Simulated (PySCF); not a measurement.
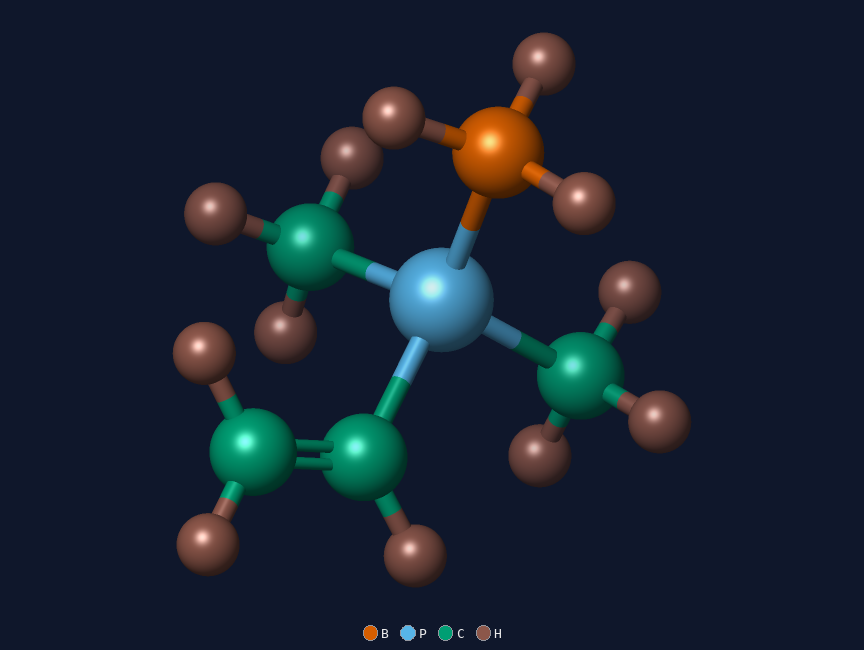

Computed geometry: GFN2-xTB optimisation. No frequency run is at hand to confirm it as a minimum. Level of theory: B3LYP/def2-SVPD, gas phase (PySCF 2.14.0). Excitations: vertical, linear response.

What does the calculation give?

The species is C4H12BP (`[BH3-][P+](C)(C)C=C`).
- dipole moment: 4.93 D
- HOMO energy (Kohn–Sham orbital): −7.62 eV
- LUMO energy (Kohn–Sham orbital): −1.13 eV
- HOMO–LUMO gap: 6.50 eV
- mean static polarisability: 93.3 bohr³
- lowest vertical singlet excitation: 5.84 eV
- its oscillator strength: 0.082
- brightest of the 8 lowest singlets: 7.07 eV
- its oscillator strength: 0.14

The geometry is semi-empirical. Around B, P such bond lengths and angles can be off by a tenth of an ångström or more and by several degrees, and values that hang on the shape move with them.

Run time: the TDDFT B3LYP/def2-SVPD run behind this (18 atoms in its input) took 44 s of wall time on one thread of Arm Neoverse V1, with a peak memory of 0.85 GiB. The host was shared with other jobs.
